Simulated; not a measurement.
# (ZnO)3(SiC)1 [0001] superlattice, started as wurtzite: following an unstable mode

Aim: this structure of (ZnO)3(SiC)1 [0001] superlattice, started as wurtzite is to be tested for unstable modes, and one is followed downhill.

Main program and level: unnamed code; DFT PBEsol, scalar-relativistic, plane waves, PAW.

The structure was built from a prototype and need not be the compound's stable phase.

## Step 1: The structure

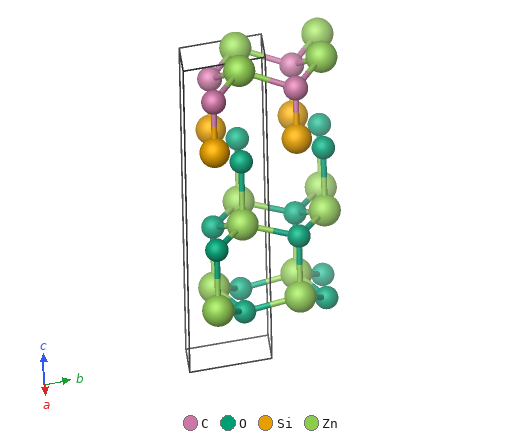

The cell as given, slightly off an axis (carbon pink, oxygen teal, silicon orange, zinc green). 2×2×1 cells are drawn.

Coordinates:

```cif
data_structure
_symmetry_space_group_name_H-M 'P 1'
_symmetry_Int_Tables_number 1
_cell_length_a 3.2503
_cell_length_b 3.2503
_cell_length_c 10.3753
_cell_angle_alpha 90.000
_cell_angle_beta 90.000
_cell_angle_gamma 120.000
_cell_volume 94.93
loop_
_atom_site_label
_atom_site_type_symbol
_atom_site_fract_x
_atom_site_fract_y
_atom_site_fract_z
_atom_site_occupancy
C1 C 0.66667 0.33333 0.93274 1
O2 O 0.33333 0.66667 0.19586 1
O3 O 0.66667 0.33333 0.44146 1
O4 O 0.33333 0.66667 0.69373 1
Si5 Si 0.66667 0.33333 0.76491 1
Zn6 Zn 0.33333 0.66667 0.99546 1
Zn7 Zn 0.66667 0.33333 0.24037 1
Zn8 Zn 0.33333 0.66667 0.48546 1
```

## Step 2: Linear response at the zone centre

The cell comes from relaxations at this level that are not shown. The zone centre is the only wavevector solved here; it holds the modes that light can see, as far as symmetry allows. No field response is asked, since the mesh shows no gap.

Input file input.yaml:

```yaml
crystal:
  lattice:
    - [3.2503304868, 0.0, 0.0]
    - [-1.6251652434, 2.8148687723, 0.0]
    - [0.0, 0.0, 10.3752977747]
  atoms:
    - { symbol: C, position: [0.6666666667, 0.3333333333, 0.9327406066] }
    - { symbol: O, position: [0.3333333333, 0.6666666667, 0.1958629007] }
    - { symbol: O, position: [0.6666666667, 0.3333333333, 0.4414628158] }
    - { symbol: O, position: [0.3333333333, 0.6666666667, 0.6937306598] }
    - { symbol: Si, position: [0.6666666667, 0.3333333333, 0.7649120669] }
    - { symbol: Zn, position: [0.3333333333, 0.6666666667, -0.0045445131] }
    - { symbol: Zn, position: [0.6666666667, 0.3333333333, 0.2403735751] }
    - { symbol: Zn, position: [0.3333333333, 0.6666666667, 0.4854618882] }
kpoints:
  mp_grid: { grid: [12, 12, 4] }
hamiltonian:
  xc: pbesol
scf:
  occupations: { method: methfessel_paxton, width: 0.2 }
output:
  eigenvalues: true
phonons:
  method: dfpt
```

Started as:

```sh
> dft run input.yaml --threads 4 --pin off --max-ram 14336MiB --backend cpu --events-out ev --progress --plain --runs-dir out
```

Numbers of over 12 decimals in the logs are rounded to 6 here.

The log of the run:

```text
Engine: dft, aarch64-unknown-linux-gnu
Pseudopotentials: kind: paw
Pseudopotential: C, paw, valence charge 4, recommended cutoff 420 eV (normal), C.paw
Pseudopotential: O, paw, valence charge 6, recommended cutoff 420 eV (normal), O.paw
Pseudopotential: Si, paw, valence charge 4, recommended cutoff 420 eV (normal), Si.paw
Pseudopotential: Zn, paw, valence charge 12, recommended cutoff 420 eV (normal), Zn.paw
Functional definition: PBEsol
  exchange = pbesol_x
  correlation = pbesol_c
Crystal: 8 atoms, lattice volume = 94.926 Å³
Basis set: ecut = 420 eV, 1895 PW (Γ), exchange–correlation on 48×48×144 points (8 copies of the dense FFT grid, shifted against one another)
Bands: 39, of which v1, the nominal top of the filled ones, is band 31 counted from 1 (30 counted from 0)
Symmetry: 6 space group operations
k-points: 164 of 576 (irreducible under 2 space group operations, time reversal used)
Non-local potential: C, projectors of the file, l = 0: 2, l = 1: 2, l = 2: 1
Non-local potential: O, projectors of the file, l = 0: 2, l = 1: 2, l = 2: 1
Non-local potential: Si, projectors of the file, l = 0: 2, l = 1: 2, l = 2: 2
Non-local potential: Zn, projectors of the file, l = 0: 2, l = 1: 2, l = 2: 3, l = 3: 1
PAW form: soft (Blöchl's): semilocal exchange-correlation on the pseudo side does not see the compensation charge
PAW frozen core: C, regenerated for the run's functional, and the local potential with it (the file was generated under x = pbe(κ = 0.804, μ = 0.219515), c = pbe(β = 0.066725))
PAW frozen core: O, regenerated for the run's functional, and the local potential with it (the file was generated under x = pbe(κ = 0.804, μ = 0.219515), c = pbe(β = 0.066725))
PAW frozen core: Si, regenerated for the run's functional, and the local potential with it (the file was generated under x = pbe(κ = 0.804, μ = 0.219515), c = pbe(β = 0.066725))
PAW frozen core: Zn, regenerated for the run's functional, and the local potential with it (the file was generated under x = pbe(κ = 0.804, μ = 0.219515), c = pbe(β = 0.066725))
PAW one-centre angular grid: C, 110 points (default); XC on 64 Gauss nodes
PAW one-centre angular grid: O, 110 points (default); XC on 64 Gauss nodes
PAW one-centre angular grid: Si, 110 points (default); XC on 64 Gauss nodes
PAW one-centre angular grid: Zn, 590 points (default); XC on 64 Gauss nodes
Initial density: superposition of atomic densities (neutral atoms: chi_scale 0, normalization atom), corrected by the library's trained network
Initial wavefunctions: pseudopotential atomic-orbital guess
Functional: x = pbesol(κ = 0.804, μ = 0.123457), c = pbesol(β = 0.046)
SCF iter   1: F=—  HF=-12391.553242 eV  |F-HF|=—  |Δ(HF+E_count)|=         —  Δρ=1.42e-2  dr2=2.92e-1  ethr=1.77e-3  ⟨swp⟩=5.9  Hψ=27403  notcnv=0
preconditioner: auto → LDOS  [metal: Δε(μ)=0.002 eV  Ē_g=11.699 eV  σ=0.200 eV  W_gap=0.01  n_scr=38 (ndim 8)  ℏωp=30.0 eV  f_vac=0.014  D(μ)=2.16/eV (n_scr^D=6)  β→1.0]
SCF iter   2: F=—  HF=-12391.562480 eV  |F-HF|=—  |Δ(HF+E_count)|=   9.24e-3  S|Δr|=    0.00e0  Δρ=1.77e-2  dr2=2.07e-1  ethr=4.71e-4  ⟨swp⟩=2.0  Hψ=13620  notcnv=0  defer=308
SCF iter   3: F=—  HF=-12391.499333 eV  |F-HF|=—  |Δ(HF+E_count)|=   6.31e-2  S|Δr|=    0.00e0  Δρ=2.56e-3  dr2=5.29e-3  ethr=3.34e-4  ⟨swp⟩=2.0  Hψ=11640  notcnv=0  defer=308
SCF iter   4: F=—  HF=-12391.498612 eV  |F-HF|=—  |Δ(HF+E_count)|=   7.21e-4  S|Δr|=    0.00e0  Δρ=1.16e-3  dr2=1.15e-3  ethr=8.53e-6  ⟨swp⟩=2.1  Hψ=10729  notcnv=0  defer=304
SCF iter   5: F=—  HF=-12391.498369 eV  |F-HF|=—  |Δ(HF+E_count)|=   2.43e-4  S|Δr|=    0.00e0  Δρ=5.09e-4  dr2=2.42e-4  ethr=1.86e-6  ⟨swp⟩=2.0  Hψ=9537  notcnv=0  defer=300
SCF iter   6: F=—  HF=-12391.498347 eV  |F-HF|=—  |Δ(HF+E_count)|=   2.17e-5  S|Δr|=    0.00e0  Δρ=2.89e-4  dr2=7.01e-5  ethr=3.90e-7  ⟨swp⟩=2.0  Hψ=10746  notcnv=0  defer=221
SCF iter   7: F=—  HF=-12391.498331 eV  |F-HF|=—  |Δ(HF+E_count)|=   1.64e-5  S|Δr|=    0.00e0  Δρ=9.35e-5  dr2=7.42e-6  ethr=1.13e-7  ⟨swp⟩=2.0  Hψ=10403  notcnv=0  defer=221
SCF iter   8: F=—  HF=-12391.498330 eV  |F-HF|=—  |Δ(HF+E_count)|=   8.15e-7  S|Δr|=    0.00e0  Δρ=3.59e-5  dr2=8.02e-7  ethr=1.20e-8  ⟨swp⟩=2.0  Hψ=10423  notcnv=0  defer=200
SCF iter   9: F=—  HF=-12391.498331 eV  |F-HF|=—  |Δ(HF+E_count)|=   1.43e-6  S|Δr|=    0.00e0  Δρ=1.45e-5  dr2=1.56e-7  ethr=1.29e-9  ⟨swp⟩=2.0  Hψ=10423  notcnv=0  defer=36
SCF iter  10: F=—  HF=-12391.498331 eV  |F-HF|=—  |Δ(HF+E_count)|=   1.00e-8  S|Δr|=    0.00e0  Δρ=4.30e-6  dr2=1.89e-8  ethr=2.52e-10  ⟨swp⟩=2.0  Hψ=10279  notcnv=0  defer=36
SCF iter  11: F=—  HF=-12391.498331 eV  |F-HF|=—  |Δ(HF+E_count)|=   4.62e-9  S|Δr|=    0.00e0  Δρ=1.91e-6  dr2=2.87e-9  ethr=3.05e-11  ⟨swp⟩=2.0  Hψ=10552  notcnv=0  defer=36
SCF iter  12: F=—  HF=-12391.498331 eV  |F-HF|=—  |Δ(HF+E_count)|=  2.55e-11  S|Δr|=    0.00e0  Δρ=7.38e-7  dr2=3.63e-10  ethr=4.63e-12  ⟨swp⟩=2.0  Hψ=9928  notcnv=0  defer=36
SCF iter  13: F=—  HF=-12391.498331 eV  |F-HF|=—  |Δ(HF+E_count)|=  3.64e-12  S|Δr|=    0.00e0  Δρ=2.66e-7  dr2=5.18e-11  ethr=1.00e-12  ⟨swp⟩=2.0  Hψ=9518  notcnv=0  defer=36
SCF iter  14: F=—  HF=-12391.498331 eV  |F-HF|=—  |Δ(HF+E_count)|=  2.18e-11  S|Δr|=    0.00e0  Δρ=1.25e-7  dr2=1.32e-11  ethr=1.00e-12  ⟨swp⟩=11.1  Hψ=32633  notcnv=0
SCF iter  15: F=-12391.498331 eV  HF=-12391.498331 eV  |F-HF|=1.82e-12  |Δ(HF+E_count)|=  3.64e-12  S|Δr|=    0.00e0  Δρ=4.85e-8  dr2=1.79e-12  ethr=1.00e-12  ⟨swp⟩=5.3  Hψ=26342  notcnv=0
SCF 1 converged in 15 iterations: F = -12391.498331 eV  dr2 = 1.79e-12
  greatest PAW one-centre occupation: 0.987 electrons in one spin orbital (limit 2), on the Zn atom at site 7 (counted from 0), in its partial waves of l = 2
DFPT response loops at Γ: preconditioner auto → Kerker (q_TF=auto, 2.541 Å⁻¹) (partly filled bands, converged f_vac=0.012); β = 1.00, the filter's whole step (`scf.mixing.beta` (0.50) is not read by the response loops under this deck's `scf.mixing.preconditioner`; to damp them name `kerker` or `kerker_dos`, under which they read `scf.mixing.beta`, and type it under 1.00, their step now; both keys bind the ground state too); Broyden in place of MSR1
SCF converged after 15 iterations
Stability not checked: this state was not tested for a lower state beside it, because cold or Methfessel-Paxton smearing, or corrected tetrahedra, fill the levels in a way that the test cannot read (fill_not_monotonic; see scf.lower_state_search)
Free energy (F): -12391.498331 eV
Harris-Foulkes:  -12391.498331 eV  (|F-HF|=1.82e-12)
Internal energy: -12391.497041 eV  (E = F + TS)
E sigma→0 (E₀):  -12391.498009 eV
Entropy (-TS):   -0.001290 eV (-0.161 meV/atom)
Fermi energy:    9.122932 eV
--- Per-component energies (eV) ---
  E_band       = 105.926870
  E_kinetic    = 1044.794260
  E_local      = -7151.515616  (includes V_loc(G=0)·N_el)
  E_nonlocal   = 2050.655262
  E_hartree    = 3007.476387
  E_xc         = -726.679037
  E_vxc        = -542.683619  (∫ρ·V_xc dr)
  E_paw        = -6426.986909  (= ΣΔE_a)
  E_vpaw       = -1310.282215  (= ΣTr[D̂ρ^β])
  E_aug_tail   = 0.006030  (compensation charges beyond the density's cutoff)
  E_ewald      = -4191.798008
  E_core_change = 2.550590  (= ΣΔE_core)
  E_smearing   = -0.001290  (= −TS)
  E_closure    = -0.000000  (closes the sum)
  Σ components = -12391.498331   (vs F -12391.498331, Δ=0.00e0)
--- Band table (eV; the first three rows and the last of 164) ---
  k-point 0: bands = [... 27 lower, 7.0690, 7.2822, 7.2822, 9.6386, 9.9675, 9.9675, 11.2235, 14.0156, ... 4 higher]
  k-point 1: bands = [... 27 lower, 7.2828, 7.2828, 7.5127, 9.4831, 9.9675, 9.9675, 11.2843, 14.0232, ... 4 higher]
  k-point 2: bands = [... 27 lower, 7.2834, 7.2834, 7.7989, 9.3098, 9.9675, 9.9675, 11.3389, 14.0314, ... 4 higher]
  k-point 163: bands = [... 27 lower, 5.4245, 6.3115, 6.6239, 7.1026, 10.7342, 11.2524, 12.8284, 13.8581, ... 4 higher]
--- Phonons (Γ-DFPT): 16 representative perturbations + reference, on 164 of 576 k-points (Σ response iterations 65) ---
  k mesh reduced under 2 symmetry operations, with k and −k counted as one. Each operation leaves every solved perturbation unchanged. A smaller set is not used because it would not reduce the number of displacements times k-points to solve
  ASR residual: 8.660e-5 → 0.000e0 eV/Å²; symmetrization residual: 2.202e-5 eV/Å²
  ASR residual per site (eV/Å²): 5.05e-5 8.66e-5 5.10e-5 7.46e-5 8.52e-5 4.88e-5 1.26e-5 1.62e-5
  Γ frequencies (cm⁻¹): -275.48 -275.48 0.00 0.00 0.00 71.25 71.25 80.59 80.59 108.12 108.12 151.11 176.08 238.94 320.94 435.46 451.44 458.90 458.90 470.49 470.49 498.75 498.75 864.54
  non-analytic LO–TO correction: not included (Born effective charges unavailable; polar crystals: no LO–TO splitting at Γ)
```

Run time: 5.7 min. Hardware: 4 threads of Arm Neoverse V1, shared host; peak memory 2.3 GiB.

This step gave:

| Quantity | Value |
| --- | --- |
| volume per atom | 11.87 Å³ |
| gap on the k-mesh | 0 eV |
| sum-rule residual before enforcement | 8.66e-5 eV/Å² |
| point group | 3m |
| highest optical mode at the zone centre (no LO-TO term) | 864.5 cm⁻¹ |
| lowest optical zone-centre mode | -275.5 cm⁻¹ |

Patterns of degenerate modes are one choice out of their space. The modes at Γ (shares of kinetic energy by element, %) (negative means imaginary):

```csv
mode,frequency (cm⁻¹),symmetry,C %,O %,Si %,Zn %
1,-275.5,E,0,61,38,0
2,-275.5,E,0,61,38,0
3,0.0,acoustic,4,17,10,69
4,0.0,acoustic,4,17,10,69
5,0.0,acoustic,4,17,10,69
6,71.2,E,5,15,6,74
7,71.2,E,5,15,6,74
8,80.6,E,0,21,14,65
9,80.6,E,0,21,14,65
10,108.1,E,4,21,32,43
11,108.1,E,4,21,32,43
12,151.1,A1,5,7,11,78
13,176.1,A1,2,7,5,86
14,238.9,A1,5,31,17,48
15,320.9,A1,4,63,21,12
16,435.5,A1,0,94,0,6
17,451.4,A1,3,81,14,2
18,458.9,E,1,81,0,19
19,458.9,E,1,81,0,19
20,470.5,E,1,83,0,17
21,470.5,E,1,83,0,17
22,498.8,E,85,1,0,14
23,498.8,E,85,1,0,14
24,864.5,A1,78,0,22,0
```

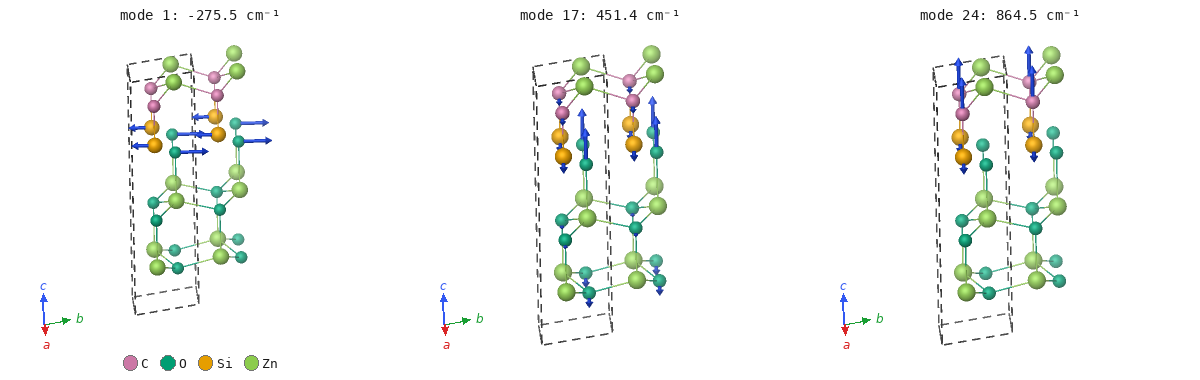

Displacement patterns of modes 1, 17 and 24 at Γ; arrows are exaggerated. 2×2×1 cells are drawn.

Before it was imposed, the acoustic sum rule was missed by 8.7e-5 eV/Å². Small misses are needed for a sound result but don't prove that mesh and cutoff are converged. The lowest optical mode is imaginary, 275.5i cm⁻¹, so the energy falls along it.

## Step 3: The mode frozen in, largest atomic shift 0 Å

The mode followed lies at Γ with frequency 275.5i cm⁻¹ and is 2-fold degenerate, the softest among the wavevectors solved. At small amplitude the distorted cell has space group no. 1 by a symmetry search on the positions. The undistorted cell that holds it gives the zero of energy on the same k mesh.

input.yaml: that of step 2 with these lines changed.

```diff
@@ -11,3 +11,3 @@
     - { symbol: Si, position: [0.6666666667, 0.3333333333, 0.7649120669] }
-    - { symbol: Zn, position: [0.3333333333, 0.6666666667, -0.0045445131] }
+    - { symbol: Zn, position: [0.3333333333, 0.6666666667, 0.9954554869] }
     - { symbol: Zn, position: [0.6666666667, 0.3333333333, 0.2403735751] }
@@ -21,4 +21,4 @@
 output:
+  forces: true
+  stress: true
   eigenvalues: true
-phonons:
-  method: dfpt
```

The log of the run:

```text
[...]
Crystal: 8 atoms, lattice volume = 94.926 Å³
Basis set: ecut = 420 eV, 1895 PW (Γ), exchange–correlation on 48×48×144 points (8 copies of the dense FFT grid, shifted against one another)
Bands: 39, of which v1, the nominal top of the filled ones, is band 31 counted from 1 (30 counted from 0)
Symmetry: 6 space group operations
[...]
k-points: 69 of 576 (time reversal used)
[...]
k-point 0: bands = [... 27 lower, 7.0690, 7.2822, 7.2822, 9.6386, 9.9675, 9.9675, 11.2235, 14.0156, ... 4 higher]
  k-point 1: bands = [... 27 lower, 7.2828, 7.2828, 7.5127, 9.4831, 9.9675, 9.9675, 11.2843, 14.0232, ... 4 higher]
  k-point 2: bands = [... 27 lower, 7.2835, 7.2835, 7.7989, 9.3097, 9.9675, 9.9675, 11.3389, 14.0314, ... 4 higher]
  k-point 68: bands = [... 27 lower, 5.5836, 6.0968, 6.1572, 6.5273, 11.3874, 11.3917, 12.9782, 14.3429, ... 4 higher]
[key lines of the parts left out:]
SCF converged after 10 iterations
Free energy (F): -12391.498331 eV
Fermi energy:    9.122926 eV
P = ⅓ Tr σ = -0.0080 GPa (-0.080 kbar)
```

Wall time 7.6 s (4 threads); peak memory 0.49 GiB.

Numbers from this step:

```
pressure                         : -0.007962 GPa
energy from the undistorted cell : 0 meV/atom
```

The run ends at a pressure of -0.01 GPa, with forces up to 4.6e-4 eV/Å.

## Step 4: The mode frozen in, largest atomic shift 0.14 Å

The atoms are moved along the unstable eigenvector, the largest shift by 0.14 Å, with the cell fixed.

input.yaml, the sections that differ from step 3:

```yaml
crystal:
  lattice:
    - [3.2503304868, 0.0, 0.0]
    - [-1.6251652434, 2.8148687723, 0.0]
    - [0.0, 0.0, 10.3752977747]
  atoms:
    - { symbol: C, position: [0.6659842825, 0.3319001649, 0.9327406066] }
    - { symbol: O, position: [0.3335217502, 0.6670623868, 0.1958629007] }
    - { symbol: O, position: [0.6676409616, 0.3353795834, 0.4414628158] }
    - { symbol: O, position: [0.357005434, 0.7163836846, 0.6937306598] }
    - { symbol: Si, position: [0.6524963153, 0.3035722393, 0.7649120669] }
    - { symbol: Zn, position: [0.3328721429, 0.6656980575, 0.9954554869] }
    - { symbol: Zn, position: [0.6667817374, 0.3335750091, 0.2403735751] }
    - { symbol: Zn, position: [0.3338146361, 0.6676775165, 0.4854618882] }
# kpoints, hamiltonian, scf, output: as in step 3
```

The log of the run:

```text
[...]
Crystal: 8 atoms, lattice volume = 94.926 Å³
Basis set: ecut = 420 eV, 1895 PW (Γ), exchange–correlation on 48×48×144 points (8 copies of the dense FFT grid, shifted against one another)
Bands: 39, of which v1, the nominal top of the filled ones, is band 31 counted from 1 (30 counted from 0)
Symmetry: 1 space group operations
[...]
k-points: 292 of 576 (time reversal used)
[...]
k-point 0: bands = [... 27 lower, 7.0992, 7.2480, 7.2509, 9.5815, 9.8729, 10.0731, 11.1919, 13.7614, ... 4 higher]
  k-point 1: bands = [... 27 lower, 7.2484, 7.2513, 7.5256, 9.4374, 9.8730, 10.0570, 11.2569, 13.7613, ... 4 higher]
  k-point 2: bands = [... 27 lower, 7.2489, 7.2517, 7.8119, 9.2690, 9.8730, 10.0471, 11.3149, 13.7612, ... 4 higher]
  k-point 291: bands = [... 27 lower, 5.8582, 6.1301, 6.3960, 8.3080, 9.0424, 11.4576, 12.7480, 13.4536, ... 4 higher]
[key lines of the parts left out:]
SCF converged after 9 iterations
Free energy (F): -12391.547251 eV
Fermi energy:    9.141382 eV
P = ⅓ Tr σ = 0.6538 GPa (6.538 kbar)
```

The job ended after 29 s (4 threads; peak memory 0.98 GiB; 1.9 min of CPU time).

Numbers from this step:

```
pressure                         : 0.6538 GPa
energy from the undistorted cell : -6.165 meV/atom
```

The energy, extrapolated to zero smearing, is -6.17 meV/atom against the undistorted cell.

The run ends at a pressure of 0.65 GPa, with forces up to 0.35 eV/Å.

## Step 5: Energy along the mode, all amplitudes (two of the runs are shown above)

An imaginary frequency means negative curvature, so the energy should fall and then rise again as anharmonic terms take over.

Numbers from this step:

* depth at the lowest point sampled: 6.165 meV/atom
* largest atomic shift at that point: 0.14 Å

The energy from the parent by largest shift of an atom, one sign:

| largest shift of an atom, one sign (Å) | energy from the parent (meV/atom) |
| --- | --- |
| 0.000 | 0 |
| 0.040 | -0.728 |
| 0.080 | -2.63 |
| 0.140 | -6.17 |
| 0.220 | -6.06 |
| 0.320 | 25.6 |

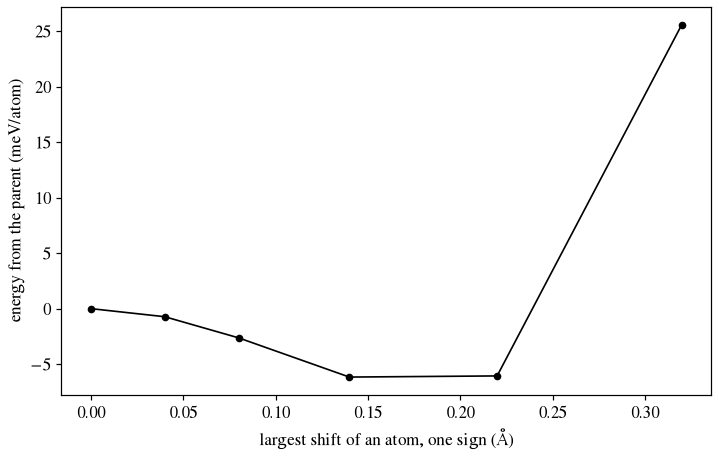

Energy from the parent against largest shift of an atom, one sign.

Displacement at unit largest shift by atom:

```csv
atom,x (Å),y (Å),z (Å),size
C1,0.00,-0.03,0.00,0.03
O2,0.00,0.01,0.00,0.01
O3,0.00,0.04,0.00,0.04
O4,-0.03,1.00,0.00,1.00
Si5,0.02,-0.60,0.00,0.60
Zn6,0.00,-0.02,0.00,0.02
Zn7,0.00,0.01,0.00,0.01
Zn8,0.00,0.02,0.00,0.02
```

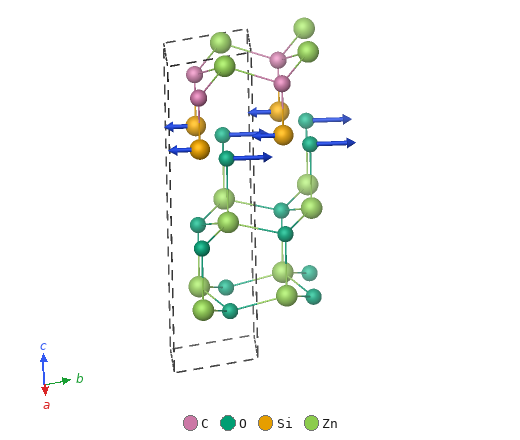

Displacement at unit largest shift as arrows, the longest 1.00 Å. 2×2×1 cells are drawn.

The lowest of the steps tried is at 0.14 Å, 6.17 meV/atom below the parent; the bottom of the well need not coincide with a step.

[end of part 1 of 3]

[Logs are printed without paths, hosts, clocks, repeated set-up lines and the standing remarks that a program may print on its own settings, such as how far it seeks lower states.]

[Hosts, paths, dates, database ids (printed as entryN), source tags and the programs' standing remarks are cut or masked in the printed files.]
